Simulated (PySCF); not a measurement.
**NMR shielding calculation of C$_{5}$H$_{6}$F$_{2}$O**

C$_{5}$H$_{6}$F$_{2}$O, computed with GIAO PBE0/pcSseg-1 NMR shielding, non-relativistic, gas phase (PySCF 2.14.0).

The geometry comes from this level: GFN2-xTB, MD frame at 1000 fs, 400 K. It belongs to a series of runs on one base structure; here: MD frame at 1000 fs, 400 K. Figures and captions count atoms from 1; the log counts them from 0 in places.

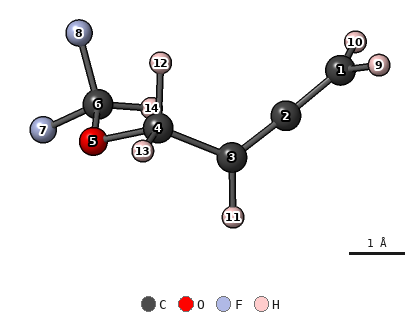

The structure (ball-and-stick view, seen at an oblique angle; atoms are numbered from 1 in the order of the input). Bond lengths as drawn: C–C 1.32 to 1.54 Å, C–F 1.33 to 1.35 Å, C–H 1.05 to 1.20 Å and C–O 1.37 to 1.42 Å.

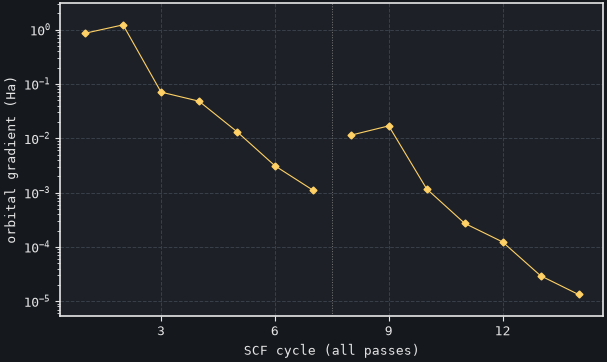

Convergence of the self-consistent field: orbital gradient against the SCF cycle. The dotted line marks the change from a coarse to the final integration grid. The first 7 cycles use a coarse grid, the final grid takes over at cycle 8, and the field converges after 14 cycles in all.

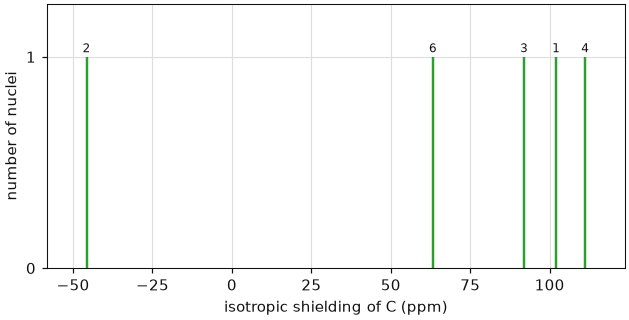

Isotropic shieldings of the carbon nuclei in this fixed geometry, labelled by atom number; shielding grows to the right, so chemical shift grows to the left. The least shielded is C2 (−45.8 ppm), the most shielded C4 (111.2 ppm).

These pictures come from the run below.

### The input
```
{"job": {"kind": "nmr", "xc": "PBE0", "basis": "pcSseg-1", "pop": false}, "charge": 0, "multiplicity": 1}
C      3.161200    -1.519700     0.061400
C      2.294200    -0.608400     0.461000
C      1.444400     0.381500     0.677400
C      0.096600     0.553000    -0.052300
O     -1.102000     0.380200     0.681900
C     -1.192800    -0.929500     1.077700
F     -2.186600    -0.968900     1.959300
F     -1.674000    -1.725100     0.099700
H      3.908300    -1.150000    -0.584800
H      3.292700    -2.595100     0.404400
H      1.567300     0.959500     1.635000
H      0.018200    -0.183900    -0.997600
H     -0.052700     1.569400    -0.475300
H     -0.257800    -1.346000     1.458400
```

The first line tells a small driver script what to run in PySCF; the rest is the geometry in Å.

Launch command:
```bash
OMP_NUM_THREADS=1 python <driver script> task.json out
```

### Log
```
coarse grid: 12408 points
cycle   1  E = -468.2175957712  dE =  1.122e+00  |g| = 8.598e-01  |ddm| = 3.358e+00
cycle   2  E = -468.1050074458  dE =  1.126e-01  |g| = 1.226e+00  |ddm| = 1.070e+00
cycle   3  E = -468.3435417835  dE = -2.385e-01  |g| = 7.090e-02  |ddm| = 6.376e-01
cycle   4  E = -468.3441792512  dE = -6.375e-04  |g| = 4.821e-02  |ddm| = 1.113e-01
cycle   5  E = -468.3447096886  dE = -5.304e-04  |g| = 1.326e-02  |ddm| = 4.797e-02
cycle   6  E = -468.3447494892  dE = -3.980e-05  |g| = 3.119e-03  |ddm| = 1.100e-02
cycle   7  E = -468.3447518085  dE = -2.319e-06  |g| = 1.111e-03  |ddm| = 2.899e-03
final grid: 122688 points
cycle   8  E = -468.4167370821  dE = -3.087e-05  |g| = 1.140e-02  |ddm| = 2.699e-02
cycle   9  E = -468.4167105055  dE =  2.658e-05  |g| = 1.692e-02  |ddm| = 1.687e-02
cycle  10  E = -468.4167603518  dE = -4.985e-05  |g| = 1.168e-03  |ddm| = 1.050e-02
cycle  11  E = -468.4167606295  dE = -2.777e-07  |g| = 2.715e-04  |ddm| = 9.208e-04
cycle  12  E = -468.4167606395  dE = -1.001e-08  |g| = 1.234e-04  |ddm| = 2.264e-04
cycle  13  E = -468.4167606425  dE = -2.983e-09  |g| = 2.946e-05  |ddm| = 1.178e-04
cycle  14  E = -468.4167606427  dE = -1.871e-10  |g| = 1.331e-05  |ddm| = 3.414e-05
converged SCF energy = -468.4167606427

GIAO shielding tensors (ppm)
atom      isotropic    diamagn.    paramagn.     s11        s22        s33       span
  0 C      102.059     257.635    -155.576     12.449    126.371    167.357    154.908
  1 C      -45.752     265.973    -311.725    -78.361    -65.444      6.548     84.909
  2 C       91.970     257.163    -165.193     13.912    111.309    150.689    136.777
  3 C      111.213     247.675    -136.463     80.576    108.522    144.540     63.964
  4 O      213.392     398.477    -185.084    147.975    237.057    255.146    107.171
  5 C       63.276     238.242    -174.966     43.417     68.526     77.885     34.468
  6 F      279.423     468.446    -189.023    187.912    307.420    342.935    155.023
  7 F      283.235     473.765    -190.531    214.009    261.707    373.988    159.980
  8 H       26.802      28.828      -2.026     24.774     25.594     30.039      5.265
  9 H       25.404      27.547      -2.143     23.558     23.760     28.895      5.337
 10 H       25.484      27.649      -2.165     22.923     26.183     27.345      4.422
 11 H       25.389      30.187      -4.798     21.078     25.550     29.538      8.460
 12 H       26.316      30.038      -3.722     21.550     26.446     30.952      9.402
 13 H       25.284      29.160      -3.876     21.913     25.098     28.840      6.927
```

### Summary

| quantity | value |
| --- | --- |
| outcome | converged |
| total energy | −468.416761 hartree |
| HOMO | −8.14 eV |
| LUMO | −0.57 eV |
| dipole moment | 3.47 D |
| isotropic shielding, C | −45.8 to 111.2 ppm |
| isotropic shielding, O | 213.4 ppm |
| isotropic shielding, F | 279.4 to 283.2 ppm |
| isotropic shielding, H | 25.3 to 26.8 ppm |
| hardware | 1 CPU thread, shared host |
| wall time | 46 s |
| peak memory | 0.77 GiB |

Hardware: one thread of Intel Xeon at 2.5 GHz. The machine was shared with other jobs.
